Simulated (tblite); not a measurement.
**C2H8S3Si2: geometry relaxation (part 1 of 4)**

The run: geometry relaxation of C2H8S3Si2. Method and program: GFN2-xTB geometry optimisation, gas phase (tblite 0.8.0).

It belongs to a series of runs on one base structure; here: H on C replaced by SSiH3.

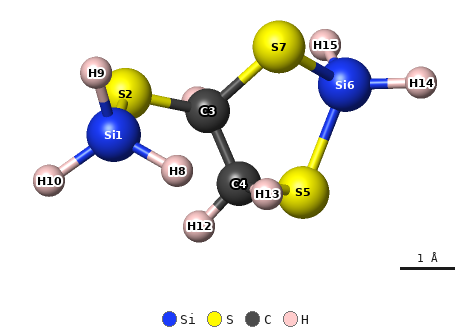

**Figure 1.** The structure as given in the input (ball-and-stick view, seen at a tilt; atoms are numbered from 1 in the order of the input). Bond lengths as drawn: C–C 1.48 Å, C–H 1.11 to 1.13 Å, C–S 1.77 to 1.83 Å, H–Si 1.45 to 1.49 Å and S–Si 2.11 to 2.17 Å.

Input file
```
{"job": {"kind": "relax", "xc": "GFN2-xTB", "basis": "xTB"}, "charge": 0, "multiplicity": 1}
Si    -3.036400    -0.129100     0.102500
S     -1.535700     0.622000    -1.171100
C      0.148400     0.319600    -0.713500
C      0.506700    -1.035900    -0.225700
S      2.320800    -1.197700    -0.400100
Si     2.889500     0.823700     0.122600
S      0.868300     1.527400     0.454300
H     -2.526300    -0.794700     1.297800
H     -3.874200     1.031200     0.498900
H     -3.956800    -0.997000    -0.676600
H      0.758100     0.473200    -1.640300
H      0.071300    -1.842900    -0.844300
H      0.213500    -1.224800     0.850100
H      3.708300     0.873300     1.323900
H      3.440100     1.559600    -1.011800
```

The first line tells a small driver script what to run in tblite; the rest is the geometry in Å.

Hardware: 1 CPU thread, shared host.

Run as:
```bash
OMP_NUM_THREADS=1 python <driver script> task.json out
```

Output
```
step      E/eV     max force
  0    -588.35799    1.578
  1    -588.47008    0.771
  2    -588.51079    0.432
  3    -588.52524    0.316
  4    -588.54209    0.329
  5    -588.55609    0.329
  6    -588.56921    0.313
  7    -588.57863    0.242
  8    -588.58547    0.191
  9    -588.59102    0.184
 10    -588.59550    0.183
 11    -588.59949    0.155
 12    -588.60464    0.234
 13    -588.61166    0.284
 14    -588.62001    0.301
 15    -588.62862    0.305
 16    -588.63704    0.217
 17    -588.64502    0.224
 18    -588.65281    0.222
 19    -588.66042    0.215
 20    -588.66762    0.239
 21    -588.67549    0.238
 22    -588.68459    0.260
 23    -588.69238    0.192
 24    -588.69790    0.148
 25    -588.70272    0.163
 26    -588.70694    0.156
 27    -588.71071    0.137
 28    -588.71431    0.169
 29    -588.71768    0.167
 30    -588.72085    0.153
 31    -588.72366    0.162
 32    -588.72596    0.128
 33    -588.72813    0.143
 34    -588.73043    0.127
 35    -588.73265    0.149
 36    -588.73482    0.125
 37    -588.73730    0.171
 38    -588.74067    0.217
 39    -588.74563    0.236
 40    -588.75196    0.223
 41    -588.75827    0.201
 42    -588.76368    0.201
 43    -588.76889    0.198
 44    -588.77543    0.301
 45    -588.78382    0.383
 46    -588.78799    0.407
 47    -588.79778    0.298
 48    -588.80264    0.240
 49    -588.80812    0.220
 50    -588.81055    0.181
 51    -588.81301    0.128
 52    -588.81484    0.120
 53    -588.81652    0.143
 54    -588.81846    0.152
 55    -588.82111    0.132
 56    -588.82426    0.119
 57    -588.82715    0.107
 58    -588.82918    0.115
 59    -588.83065    0.105
 60    -588.83205    0.075
 61    -588.83423    0.077
 62    -588.83618    0.075
 63    -588.83772    0.074
 64    -588.83874    0.071
 65    -588.83970    0.077
 66    -588.84095    0.081
 67    -588.84262    0.086
 68    -588.84440    0.114
 69    -588.84586    0.120
 70    -588.84683    0.092
 71    -588.84740    0.052
 72    -588.84787    0.043
 73    -588.84833    0.049
 74    -588.84874    0.042
 75    -588.84908    0.036
 76    -588.84935    0.030
 77    -588.84957    0.045
 78    -588.84980    0.040
 79    -588.85014    0.042
 80    -588.85055    0.043
 81    -588.85097    0.048
 82    -588.85139    0.047
 83    -588.85179    0.050
 84    -588.85230    0.053
 85    -588.85300    0.057
 86    -588.85389    0.064
 87    -588.85493    0.081
 88    -588.85617    0.095
 89    -588.85781    0.123
 90    -588.85992    0.145
 91    -588.86208    0.124
 92    -588.86199    0.168
 93    -588.86439    0.070
 94    -588.86495    0.060
 95    -588.86583    0.062
 96    -588.86688    0.082
 97    -588.86820    0.083
 98    -588.86947    0.098
 99    -588.87021    0.066
100    -588.87076    0.058
101    -588.87132    0.058
102    -588.87190    0.075
103    -588.87256    0.070
104    -588.87318    0.058
105    -588.87360    0.049
106    -588.87385    0.040
107    -588.87400    0.035
108    -588.87414    0.030
109    -588.87434    0.025
110    -588.87449    0.032
111    -588.87461    0.027
112    -588.87468    0.018
113    -588.87473    0.013
114    -588.87474    0.010
115    -588.87476    0.011
116    -588.87478    0.012
117    -588.87482    0.014
118    -588.87484    0.016
119    -588.87486    0.013
120    -588.87488    0.009
```

Trajectory as extended XYZ (Å, eV, eV/Å), 54 of the 121 frames kept, from step=0 to step=120
```
15
Properties=species:S:1:pos:R:3:forces:R:3 step=0 energy=-588.35799
Si   -3.0364   -0.1291    0.1025   -1.3370  -0.1540   0.8230
S    -1.5357    0.6220   -1.1711   -0.1780   0.4680  -1.0060
C     0.1484    0.3196   -0.7135    1.1390   0.0840  -0.5770
C     0.5067   -1.0359   -0.2257   -0.2230  -1.1840   0.8860
S     2.3208   -1.1977   -0.4001    0.2440  -0.1870   0.1220
Si    2.8895    0.8237    0.1226   -0.3890  -0.0050   0.0870
S     0.8683    1.5274    0.4543    0.2720   0.5220   0.4710
H    -2.5263   -0.7947    1.2978    0.1340   0.0320  -0.2160
H    -3.8742    1.0312    0.4989    0.4110  -0.2600  -0.0970
H    -3.9568   -0.9970   -0.6766    0.5570   0.1610   0.1330
H     0.7581    0.4732   -1.6403   -0.8350   0.0630   0.2320
H     0.0713   -1.8429   -0.8443    0.1670   0.3790   0.1970
H     0.2135   -1.2248    0.8501    0.3020   0.2810  -0.9970
H     3.7083    0.8733    1.3239   -0.2280  -0.0370  -0.0910
H     3.4401    1.5596   -1.0118   -0.0370  -0.1620   0.0320
15
Properties=species:S:1:pos:R:3:forces:R:3 step=2 energy=-588.51079
Si   -3.0739   -0.1320    0.1254   -0.0510   0.0470   0.0740
S    -1.5426    0.6347   -1.2009   -0.0960  -0.0260  -0.1440
C     0.1767    0.3165   -0.7202   -0.0880  -0.0240   0.2210
C     0.5064   -1.0601   -0.2096    0.3010   0.1500  -0.2710
S     2.3293   -1.2058   -0.3943    0.1610  -0.1900   0.1770
Si    2.8761    0.8236    0.1255   -0.1890  -0.0230   0.0260
S     0.8768    1.5439    0.4688    0.0370   0.1450   0.1210
H    -2.5205   -0.7946    1.2915    0.1630  -0.0420  -0.0490
H    -3.8622    1.0259    0.4972    0.0240   0.1880   0.0920
H    -3.9385   -0.9935   -0.6734    0.2140  -0.0940  -0.0520
H     0.7345    0.4763   -1.6407   -0.2210   0.0930  -0.2590
H     0.0747   -1.8345   -0.8397   -0.0240  -0.0430  -0.0320
H     0.2210   -1.2171    0.8265    0.0170   0.0360   0.0860
H     3.6995    0.8718    1.3207   -0.1910  -0.0360  -0.0430
H     3.4383    1.5529   -1.0101   -0.0590  -0.1810   0.0550
15
Properties=species:S:1:pos:R:3:forces:R:3 step=5 energy=-588.55609
Si   -3.0876   -0.1246    0.1400    0.2440   0.1240  -0.1080
S    -1.5545    0.6314   -1.2217    0.0410  -0.2030   0.2550
C     0.1781    0.3217   -0.7120   -0.1260   0.1330  -0.1940
C     0.5327   -1.0577   -0.2224   -0.1460   0.0670   0.0540
S     2.3519   -1.2292   -0.3699   -0.0130   0.0280   0.1050
Si    2.8506    0.8176    0.1289    0.0200  -0.1170  -0.0080
S     0.8785    1.5633    0.4850   -0.2120  -0.1330  -0.1440
H    -2.4970   -0.7994    1.2828    0.1140   0.0050  -0.0460
H    -3.8555    1.0486    0.5092    0.0010   0.1100   0.0920
H    -3.9060   -1.0056   -0.6796    0.0890  -0.0820  -0.0300
H     0.6947    0.4901   -1.6630   -0.0870   0.1140   0.0590
H     0.0765   -1.8332   -0.8416    0.1070   0.0720  -0.0170
H     0.2306   -1.2089    0.8181    0.1050   0.0150  -0.0780
H     3.6726    0.8668    1.3165   -0.0950  -0.0160   0.0900
H     3.4301    1.5272   -1.0038   -0.0440  -0.1180  -0.0300
15
Properties=species:S:1:pos:R:3:forces:R:3 step=7 energy=-588.57863
Si   -3.0793   -0.1116    0.1421   -0.0320   0.0020   0.0640
S    -1.5594    0.6150   -1.2175    0.0200  -0.0480   0.0340
C     0.1690    0.3321   -0.7171    0.0520  -0.0750  -0.0810
C     0.5408   -1.0487   -0.2301   -0.1600   0.0070   0.0450
S     2.3640   -1.2422   -0.3468   -0.1900   0.0810   0.0130
Si    2.8355    0.8058    0.1310    0.0260  -0.0360   0.0410
S     0.8647    1.5659    0.4844   -0.1280  -0.1250  -0.1630
H    -2.4739   -0.8016    1.2736    0.0550   0.0700  -0.0810
H    -3.8506    1.0704    0.5235    0.1150  -0.1100   0.0170
H    -3.8782   -1.0185   -0.6850    0.1250   0.0700   0.0890
H     0.6649    0.5077   -1.6751    0.0550   0.1170   0.0360
H     0.0850   -1.8280   -0.8448    0.1070   0.0770  -0.0380
H     0.2432   -1.2028    0.8099    0.0380   0.0310  -0.0430
H     3.6483    0.8625    1.3209   -0.0540   0.0070   0.1460
H     3.4215    1.5021   -1.0022   -0.0300  -0.0680  -0.0780
15
Properties=species:S:1:pos:R:3:forces:R:3 step=9 energy=-588.59102
Si   -3.0741   -0.1048    0.1462   -0.0650  -0.0640   0.1030
S    -1.5608    0.6028   -1.2124   -0.0450   0.0630  -0.1670
C     0.1653    0.3332   -0.7246    0.0450  -0.0780   0.0040
C     0.5361   -1.0422   -0.2329    0.0270  -0.0350  -0.0400
S     2.3576   -1.2438   -0.3344   -0.1130   0.0120  -0.0430
Si    2.8298    0.7981    0.1349   -0.0130   0.0760   0.0660
S     0.8492    1.5587    0.4730    0.0350   0.0180  -0.0260
H    -2.4578   -0.7984    1.2643    0.0700   0.0400   0.0060
H    -3.8413    1.0755    0.5326    0.0880  -0.0890   0.0200
H    -3.8566   -1.0212   -0.6822    0.0630   0.0630   0.0780
H     0.6547    0.5242   -1.6797    0.1110   0.0420  -0.0480
H     0.0956   -1.8216   -0.8501   -0.0080  -0.0360  -0.0870
H     0.2509   -1.1979    0.8053   -0.0940   0.0320   0.0630
H     3.6320    0.8609    1.3332   -0.0680   0.0190   0.1130
H     3.4149    1.4844   -1.0065   -0.0320  -0.0640  -0.0420
15
Properties=species:S:1:pos:R:3:forces:R:3 step=11 energy=-588.59949
Si   -3.0731   -0.1039    0.1551    0.1350  -0.0200  -0.0160
S    -1.5646    0.5982   -1.2195   -0.0320   0.0400  -0.1200
C     0.1656    0.3304   -0.7320   -0.0520   0.0440  -0.0520
C     0.5331   -1.0413   -0.2359    0.0160  -0.0360  -0.0410
S     2.3467   -1.2437   -0.3289    0.0740  -0.0080  -0.0490
Si    2.8252    0.7975    0.1420   -0.0210   0.0590   0.0420
S     0.8405    1.5552    0.4636    0.0610   0.0940   0.0590
H    -2.4412   -0.7937    1.2592    0.1080  -0.0160   0.1100
H    -3.8292    1.0736    0.5408   -0.0030   0.0280   0.0640
H    -3.8381   -1.0195   -0.6754   -0.0570  -0.0360   0.0050
H     0.6549    0.5380   -1.6850    0.0910  -0.0540  -0.0270
H     0.1024   -1.8194   -0.8595   -0.0700  -0.0780  -0.0570
H     0.2497   -1.1921    0.8046   -0.1460   0.0160   0.0050
H     3.6157    0.8612    1.3497   -0.0790   0.0270   0.0700
H     3.4081    1.4674   -1.0122   -0.0260  -0.0610   0.0070
15
Properties=species:S:1:pos:R:3:forces:R:3 step=14 energy=-588.62001
Si   -3.0437   -0.1036    0.1747    0.2160   0.0490  -0.1100
S    -1.5765    0.5930   -1.2595    0.1470  -0.0280   0.0640
C     0.1584    0.3320   -0.7607   -0.0090   0.1110  -0.0380
C     0.5233   -1.0432   -0.2517   -0.1210   0.0920  -0.0420
S     2.3350   -1.2438   -0.3217    0.1000   0.0440   0.0280
Si    2.8083    0.8029    0.1675   -0.0110  -0.1070  -0.0300
S     0.8258    1.5638    0.4497   -0.1030   0.0160  -0.0020
H    -2.3759   -0.7840    1.2662    0.0800   0.0080   0.0680
H    -3.7970    1.0733    0.5750    0.0160  -0.0100   0.0540
H    -3.8012   -1.0230   -0.6559   -0.1160  -0.0650   0.0370
H     0.6691    0.5610   -1.7023   -0.0300  -0.1750   0.0630
H     0.1076   -1.8252   -0.8901   -0.0510   0.0500   0.1280
H     0.2198   -1.1746    0.7947   -0.0770  -0.0380  -0.2880
H     3.5567    0.8677    1.4049   -0.0700   0.0470  -0.0290
H     3.3860    1.4116   -1.0239    0.0300   0.0070   0.0980
15
Properties=species:S:1:pos:R:3:forces:R:3 step=16 energy=-588.63704
Si   -3.0018   -0.1020    0.1817   -0.0140  -0.0140  -0.0090
S    -1.5750    0.5892   -1.2898    0.1200   0.0040   0.0410
C     0.1513    0.3407   -0.7848    0.1170   0.0050   0.0760
C     0.5086   -1.0372   -0.2708    0.0250   0.0930  -0.0690
S     2.3310   -1.2400   -0.3166   -0.1320  -0.0090   0.0750
Si    2.7943    0.8019    0.1866   -0.0700  -0.0850  -0.0230
S     0.8085    1.5729    0.4388   -0.0940  -0.0530  -0.0600
H    -2.3172   -0.7749    1.2794    0.0070   0.0840  -0.0880
H    -3.7693    1.0697    0.6065    0.1360  -0.1450  -0.0170
H    -3.7835   -1.0294   -0.6353    0.0040   0.0510   0.1580
H     0.6840    0.5635   -1.7127   -0.0560  -0.1220  -0.0200
H     0.1049   -1.8285   -0.9066   -0.0420   0.1140   0.0960
H     0.1846   -1.1641    0.7676   -0.0240  -0.0550  -0.2090
H     3.5040    0.8778    1.4479   -0.0540   0.0510  -0.0890
H     3.3711    1.3686   -1.0252    0.0760   0.0800   0.1370
15
Properties=species:S:1:pos:R:3:forces:R:3 step=18 energy=-588.65281
Si   -2.9651   -0.1015    0.1847   -0.0940  -0.0610   0.0480
S    -1.5650    0.5864   -1.3107   -0.0460   0.0340  -0.0110
C     0.1528    0.3500   -0.8000    0.0910  -0.0640   0.0390
C     0.4985   -1.0262   -0.2911    0.1220  -0.0350  -0.0150
S     2.3204   -1.2384   -0.3072   -0.1720  -0.1200   0.0730
Si    2.7775    0.7951    0.2002   -0.1070   0.0290   0.0030
S     0.7884    1.5775    0.4267    0.0200  -0.0280  -0.0350
H    -2.2684   -0.7618    1.2852    0.0010   0.0850  -0.1320
H    -3.7378    1.0574    0.6314    0.1430  -0.1030  -0.0340
H    -3.7716   -1.0324   -0.6073    0.0590   0.0660   0.1610
H     0.6930    0.5545   -1.7228    0.0080   0.0020  -0.1400
H     0.0979   -1.8235   -0.9136   -0.0620   0.0650  -0.1140
H     0.1525   -1.1602    0.7305   -0.0310  -0.0370   0.1070
H     3.4572    0.8904    1.4754   -0.0260   0.0410  -0.0830
H     3.3653    1.3407   -1.0147    0.0930   0.1250   0.1340
15
Properties=species:S:1:pos:R:3:forces:R:3 step=20 energy=-588.66762
Si   -2.9329   -0.1032    0.1920    0.0600  -0.0050  -0.0240
S    -1.5596    0.5836   -1.3324   -0.1080   0.0110   0.0200
C     0.1597    0.3560   -0.8173   -0.0510  -0.0550  -0.1200
C     0.4938   -1.0189   -0.3105   -0.0610  -0.1300   0.0860
S     2.2998   -1.2466   -0.2893    0.0360  -0.1250   0.0740
Si    2.7513    0.7886    0.2148   -0.0320   0.0340  -0.0130
S     0.7670    1.5806    0.4112    0.0540   0.0310  -0.0060
H    -2.2140   -0.7429    1.2807    0.0700   0.0000  -0.0280
H    -3.6946    1.0413    0.6569    0.0250   0.0930   0.0170
H    -3.7509   -1.0331   -0.5684   -0.0380  -0.0730   0.0390
H     0.6988    0.5496   -1.7437    0.0350   0.0570  -0.1120
H     0.0886   -1.8125   -0.9310   -0.0570   0.0130  -0.2320
H     0.1200   -1.1572    0.6990   -0.0230  -0.0140   0.2160
H     3.4040    0.9055    1.4998    0.0050   0.0250  -0.0470
H     3.3646    1.3173   -0.9949    0.0830   0.1370   0.1300
15
Properties=species:S:1:pos:R:3:forces:R:3 step=23 energy=-588.69238
Si   -2.8667   -0.1041    0.2041   -0.0100   0.0520   0.0040
S    -1.5640    0.5786   -1.3721    0.0080   0.0030  -0.0610
C     0.1634    0.3570   -0.8666   -0.1070  -0.0280  -0.0470
C     0.4709   -1.0219   -0.3370   -0.1850  -0.0220  -0.0180
S     2.2678   -1.2776   -0.2407    0.0650   0.0840   0.0710
Si    2.7003    0.7767    0.2406    0.1250  -0.0940  -0.0020
S     0.7311    1.5894    0.3767   -0.0240  -0.0150  -0.1220
H    -2.0972   -0.7094    1.2686    0.1220  -0.0810   0.0750
H    -3.6100    1.0299    0.7086   -0.0390   0.1870   0.0200
H    -3.7152   -1.0488   -0.4914   -0.0770  -0.1370  -0.0280
H     0.7099    0.5515   -1.7963   -0.0530  -0.0240   0.1220
H     0.0664   -1.7891   -0.9964    0.0270  -0.0220  -0.0280
H     0.0596   -1.1526    0.6669    0.0250  -0.0140  -0.0860
H     3.3042    0.9361    1.5408    0.0600  -0.0110   0.0330
H     3.3748    1.2923   -0.9391    0.0630   0.1210   0.0670
15
Properties=species:S:1:pos:R:3:forces:R:3 step=25 energy=-588.70272
Si   -2.8557   -0.1032    0.2046   -0.1290  -0.0120   0.0990
S    -1.5664    0.5804   -1.3807   -0.0380  -0.0070  -0.1030
C     0.1576    0.3517   -0.8787   -0.0510  -0.0040   0.0800
C     0.4551   -1.0276   -0.3414    0.0540   0.0490  -0.1000
S     2.2626   -1.2834   -0.2238   -0.0920   0.0760   0.0080
Si    2.6977    0.7694    0.2428    0.0590  -0.0060   0.0290
S     0.7262    1.5893    0.3607    0.0210  -0.0320  -0.1010
H    -2.0694   -0.7067    1.2678    0.0290  -0.0170  -0.0270
H    -3.5940    1.0397    0.7163    0.0280   0.0650  -0.0320
H    -3.7195   -1.0615   -0.4729    0.0460  -0.0020   0.0490
H     0.7109    0.5466   -1.8028   -0.0590  -0.0560   0.0790
H     0.0586   -1.7841   -1.0178    0.0380  -0.0720   0.0620
H     0.0477   -1.1569    0.6633   -0.0250  -0.0350  -0.1360
H     3.2946    0.9435    1.5428    0.0630  -0.0250   0.0770
H     3.3897    1.3109   -0.9133    0.0550   0.0770   0.0180
```

Timing: the GFN2-xTB geometry optimisation behind this (15 atoms in its input) needed 5.2 s of wall time on one thread of Intel Xeon at 2.5 GHz, with a peak memory of 0.18 GiB. The machine was shared with other jobs, which can slow a run.
